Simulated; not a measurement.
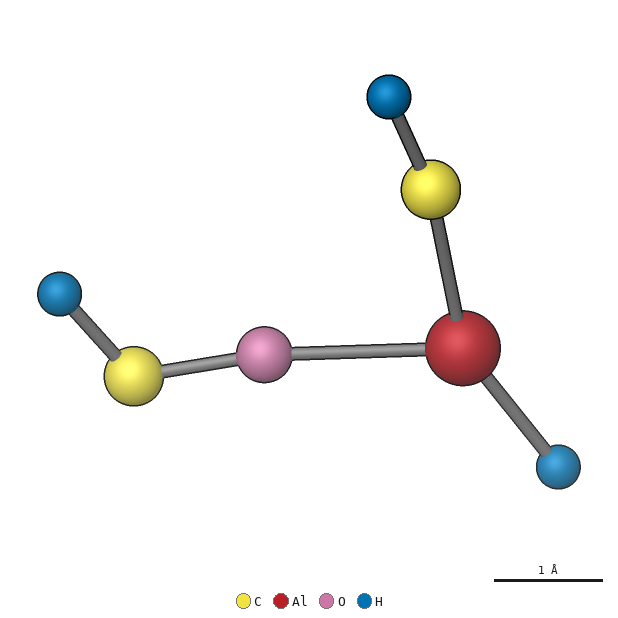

Starting geometry of the run.

Input:

```yaml
crystal:
  periodic: [false, false, false]
  atoms:
    - {symbol: C, position_ang: [-1.805654, -0.867061, -0.086394]}
    - {symbol: C, position_ang: [1.531828, 0.124832, -0.509425]}
    - {symbol: Al, position_ang: [0.535177, 0.975326, 0.710876]}
    - {symbol: O, position_ang: [-0.797787, -0.179768, 0.156223]}
    - {symbol: H, position_ang: [-1.661354, -1.650491, -0.894284]}
    - {symbol: H, position_ang: [0.250299, 2.036085, 1.844319]}
    - {symbol: H, position_ang: [1.964281, -0.509501, -1.295869]}
basis:
  gaussian: {orbitals: def2-TZVP}
hamiltonian: {xc: pbe0, dispersion: d4}
relax: {f_tol: 0.005, max_steps: 200}
```

Command:

```sh
dft run in.yaml --threads 2 --pin off --events-out ev --progress --plain --max-ram 4352MiB
```

Output (its end):

```
mean field -10754.10747398 eV, -395.2061602728 hartree, gradient 1.1e-5 eV, S^2 0.000000; 1 other end points of the search recorded, 0 dependent functions left out
the calculation of the forces begins
reference -10754.10750458 eV, -395.2061613974 hartree; 18, 18 occupied and 130, 130 virtual orbitals, 922 factors
Total energy: -10754.21099401 eV, -395.2099645638 hartree
Atom 0 at    -1.510614    -0.961834    -0.295414 Å, force    -0.000620     0.000135     0.000431 eV/Å
Atom 1 at     0.900608    -0.029369    -0.398944 Å, force    -0.000840     0.001985     0.002241 eV/Å
Atom 2 at     0.632690     1.179874     0.864908 Å, force    -0.001606    -0.000397     0.000311 eV/Å
Atom 3 at    -0.544069    -0.180491     0.051945 Å, force     0.004243    -0.001510    -0.003323 eV/Å
Atom 4 at    -1.085393    -1.619068    -1.097600 Å, force    -0.000050     0.000273     0.000316 eV/Å
Atom 5 at     0.422290     2.255858     1.977953 Å, force     0.000722     0.000361     0.000067 eV/Å
Atom 6 at     1.201278    -0.715548    -1.177401 Å, force    -0.001849    -0.000847    -0.000043 eV/Å
Dipole moment:     0.552692     0.445290     0.197113 e Å
```

Timing: the PBE0-D4/def2-TZVP run behind this (7 atoms in its input) took 45 s of wall time on 2 threads of Arm Neoverse V2. The host was shared, and the program was a development build.
